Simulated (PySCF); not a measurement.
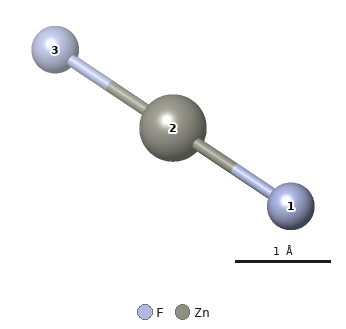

The input geometry (ball-and-stick view, seen at an oblique angle; atoms are numbered from 1 in the order of the input). Sticks mark near contacts. Bond lengths as drawn: F–Zn 1.73 Å.

**Run report: ZnF₂, property calculation**

The run: property calculation of ZnF₂, SMILES [F][Zn][F]. Method and program: HF/cc-pVTZ, RHF (PySCF 2.14.0).

The geometry comes from this level: PBE0-D4/def2-TZVP.

**The input (job.py)**
```python
import numpy
from pyscf import gto, scf, lo

mol = gto.Mole()
mol.atom = [
    ('F', (-1.404900, 0.723100, -0.697400)),
    ('Zn', (-0.003700, -0.021800, -0.004500)),
    ('F', (1.397700, -0.766100, 0.688700)),
]
mol.max_memory = 1860
mol.verbose = 3
mol.basis = 'cc-pvtz'
mol.spin = 0
mol.build()

calc0 = scf.RHF(mol)
calc0.conv_tol = 1e-10
calc0.kernel()
if not calc0.converged:
    calc0 = calc0.newton().run(calc0.mo_coeff, calc0.mo_occ)

e_tot = calc0.e_tot
print('Final energy', e_tot)
dip = calc0.dip_moment()
pop, q = calc0.mulliken_pop()
quad = calc0.quad_moment()
occ = calc0.mo_coeff[:, calc0.mo_occ > 0]
iaos = lo.vec_lowdin(lo.iao.iao(mol, occ), calc0.get_ovlp())
c = iaos.T @ calc0.get_ovlp() @ occ
pop_iao, q_iao = scf.hf.mulliken_pop(lo.iao.reference_mol(mol), (c * calc0.mo_occ[calc0.mo_occ > 0]) @ c.T, numpy.eye(c.shape[0]), verbose=0)
print('IAO charges', numpy.round(q_iao, 4))
```

Hardware: 1 thread of Arm Neoverse V1, 24 GiB of memory available, shared host.

Command:
```bash
OMP_NUM_THREADS=1 python job.py
```

**The program's output**
```
converged SCF energy = -1976.85691960727
Final energy -1976.85691960727
Dipole moment(X, Y, Z, Debye): -0.00064, -0.00184, -0.00094
 ** Mulliken pop  **
pop of  0 F 1s            1.95007
pop of  0 F 2s            1.05258
pop of  0 F 3s            0.25906
pop of  0 F 4s            0.70423
pop of  0 F 2px           0.49445
pop of  0 F 2py           0.52008
pop of  0 F 2pz           0.52145
pop of  0 F 3px           0.80843
pop of  0 F 3py           0.82954
pop of  0 F 3pz           0.83067
pop of  0 F 4px           0.54473
pop of  0 F 4py           0.56931
pop of  0 F 4pz           0.57063
pop of  0 F 3dxy          0.00006
pop of  0 F 3dyz          0.00002
pop of  0 F 3dz^2         0.00002
pop of  0 F 3dxz          0.00005
pop of  0 F 3dx2-y2       0.00005
pop of  0 F 4dxy          0.00165
pop of  0 F 4dyz          0.00063
pop of  0 F 4dz^2         0.00084
pop of  0 F 4dxz          0.00156
pop of  0 F 4dx2-y2       0.00146
pop of  0 F 4f-3          0.00003
pop of  0 F 4f-2          0.00003
pop of  0 F 4f-1          0.00001
pop of  0 F 4f+0          0.00002
pop of  0 F 4f+1          0.00003
pop of  0 F 4f+2          0.00002
pop of  0 F 4f+3          0.00003
pop of  1 Zn 1s           2.00000
pop of  1 Zn 2s           1.99999
pop of  1 Zn 3s           2.00007
pop of  1 Zn 4s           0.31378
pop of  1 Zn 5s           0.03056
pop of  1 Zn 6s           0.01555
pop of  1 Zn 7s          -0.00497
pop of  1 Zn 2px          2.00000
pop of  1 Zn 2py          2.00000
pop of  1 Zn 2pz          2.00000
pop of  1 Zn 3px          2.00022
pop of  1 Zn 3py          2.00024
pop of  1 Zn 3pz          2.00025
pop of  1 Zn 4px         -0.23576
pop of  1 Zn 4py         -0.06745
pop of  1 Zn 4pz         -0.05860
pop of  1 Zn 5px          0.33960
pop of  1 Zn 5py          0.13267
pop of  1 Zn 5pz          0.12179
pop of  1 Zn 6px         -0.00122
pop of  1 Zn 6py          0.00083
pop of  1 Zn 6pz          0.00094
pop of  1 Zn 7px          0.01415
pop of  1 Zn 7py          0.01597
pop of  1 Zn 7pz          0.01606
pop of  1 Zn 3dxy         1.91277
pop of  1 Zn 3dyz         1.92263
pop of  1 Zn 3dz^2        1.92564
pop of  1 Zn 3dxz         1.91527
pop of  1 Zn 3dx2-y2      1.92414
pop of  1 Zn 4dxy         0.00242
pop of  1 Zn 4dyz        -0.00009
pop of  1 Zn 4dz^2       -0.00005
pop of  1 Zn 4dxz         0.00205
pop of  1 Zn 4dx2-y2      0.00106
pop of  1 Zn 5dxy        -0.00117
pop of  1 Zn 5dyz        -0.00081
pop of  1 Zn 5dz^2       -0.00068
pop of  1 Zn 5dxz        -0.00107
pop of  1 Zn 5dx2-y2     -0.00072
pop of  1 Zn 6dxy         0.08791
pop of  1 Zn 6dyz         0.08340
pop of  1 Zn 6dz^2        0.08677
pop of  1 Zn 6dxz         0.08836
pop of  1 Zn 6dx2-y2      0.09175
pop of  1 Zn 4f-3         0.00000
pop of  1 Zn 4f-2         0.00000
pop of  1 Zn 4f-1        -0.00000
pop of  1 Zn 4f+0         0.00000
pop of  1 Zn 4f+1        -0.00000
pop of  1 Zn 4f+2         0.00000
pop of  1 Zn 4f+3        -0.00000
pop of  1 Zn 5f-3         0.00056
pop of  1 Zn 5f-2         0.00049
pop of  1 Zn 5f-1         0.00007
pop of  1 Zn 5f+0         0.00028
pop of  1 Zn 5f+1         0.00024
pop of  1 Zn 5f+2         0.00030
pop of  1 Zn 5f+3         0.00027
pop of  1 Zn 5g-4         0.00000
pop of  1 Zn 5g-3         0.00000
pop of  1 Zn 5g-2         0.00000
pop of  1 Zn 5g-1         0.00000
pop of  1 Zn 5g+0         0.00000
pop of  1 Zn 5g+1         0.00000
pop of  1 Zn 5g+2         0.00000
pop of  1 Zn 5g+3         0.00000
pop of  1 Zn 5g+4         0.00000
pop of  2 F 1s            1.95007
pop of  2 F 2s            1.05258
pop of  2 F 3s            0.25906
pop of  2 F 4s            0.70423
pop of  2 F 2px           0.49444
pop of  2 F 2py           0.52010
pop of  2 F 2pz           0.52144
pop of  2 F 3px           0.80842
pop of  2 F 3py           0.82957
pop of  2 F 3pz           0.83066
pop of  2 F 4px           0.54472
pop of  2 F 4py           0.56934
pop of  2 F 4pz           0.57062
pop of  2 F 3dxy          0.00006
pop of  2 F 3dyz          0.00002
pop of  2 F 3dz^2         0.00002
pop of  2 F 3dxz          0.00005
pop of  2 F 3dx2-y2       0.00005
pop of  2 F 4dxy          0.00165
pop of  2 F 4dyz          0.00063
pop of  2 F 4dz^2         0.00084
pop of  2 F 4dxz          0.00157
pop of  2 F 4dx2-y2       0.00146
pop of  2 F 4f-3          0.00003
pop of  2 F 4f-2          0.00003
pop of  2 F 4f-1          0.00001
pop of  2 F 4f+0          0.00002
pop of  2 F 4f+1          0.00003
pop of  2 F 4f+2          0.00002
pop of  2 F 4f+3          0.00003
 ** Mulliken atomic charges  **
charge of    0F =     -0.66175
charge of    1Zn =      1.32351
charge of    2F =     -0.66175
Traceless quadrupole moment (Debye*A):

IAO charges [-0.8333  1.6666 -0.8333]
```

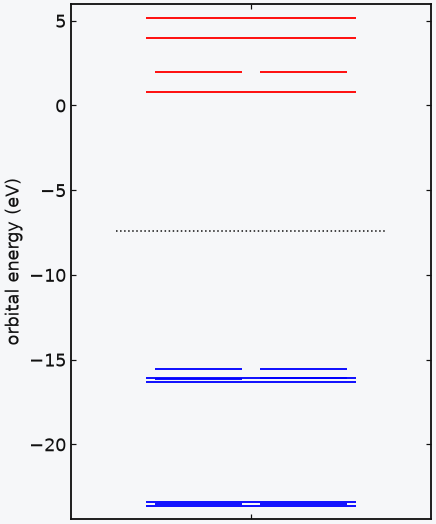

Orbital energies near the frontier; the dotted line parts filled from empty levels, and levels within 0.02 eV of each other stand side by side. Highest filled −15.58 eV, lowest empty 0.79 eV, 16.37 eV apart.

**Summary**

- outcome: converged
- total energy: −1976.856920 hartree
- basis functions: 128
- HOMO: −15.58 eV
- LUMO: 0.79 eV
- dipole moment: 0.00 D
- wall time: 6 s
- peak memory: 0.4 GiB
